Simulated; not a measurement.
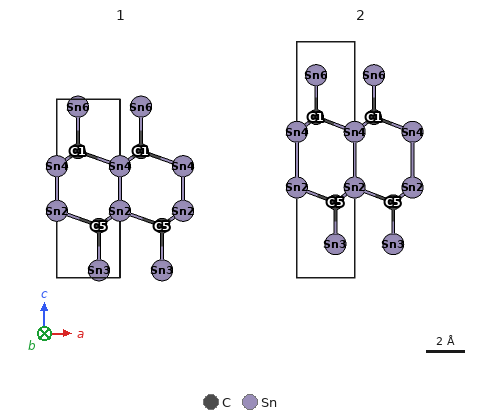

Two geometries of crystalline Sn₂C (a generated structure, set up in P-3m1), drawn at one scale. One is the start of a relaxation, the other its converged end. The picture is a ball-and-stick view of the cell of the calculation, repeated 2 × 1 × 1 with one cell outlined, seen along the b axis.

Theory: DFT, PBE, plane waves, PAW. (plane-wave cutoff 420 eV; k-point mesh 12 × 12 × 4; occupations fermi dirac; smearing width 0.02 eV; no spin polarisation; cell and atoms relaxed; force threshold 0.005 eV/Å)

### Which one is relaxed?

Structure 2 is the relaxed one. Over 17 accepted moves (20 points after the start) the energy falls by 939 meV per atom. The largest force component goes from 7.3 to 0.00037 eV/Å. The pressure goes from 19.63 to 0.00 GPa. At 3 points the geometry stayed and the basis and grid were re-selected for the new cell (energy shift of 22.2 meV per atom at most each time). The largest moves relative to the cell, 1.26 Å, are those of Sn3 and Sn6. Sn3 goes along +c. Largest moves by element: Sn 1.26 Å, C 0.35 Å. The drawn cell changes as follows: a = b 3.854 → 3.530 Å (−8.4 %), c 9.440 → 12.487 Å (+32.3 %); the volume changes by +11.0 %. Near-neighbour distances that change, for instance: Sn3–Sn6 2.360 → 4.098 Å, Sn2–Sn4 2.360 → 2.944 Å, C1–Sn4 2.360 → 2.182 Å, C1–Sn6 2.360 → 2.216 Å. Near contacts open, among them: Sn3–Sn6 (2.36 → 4.10 Å). The space group stays P-3m1 (No. 164). The run took 55 s on 4 threads of Intel(R) Xeon(R) 6975P-C (Granite Rapids), on a shared host, peak memory 0.69 GiB.
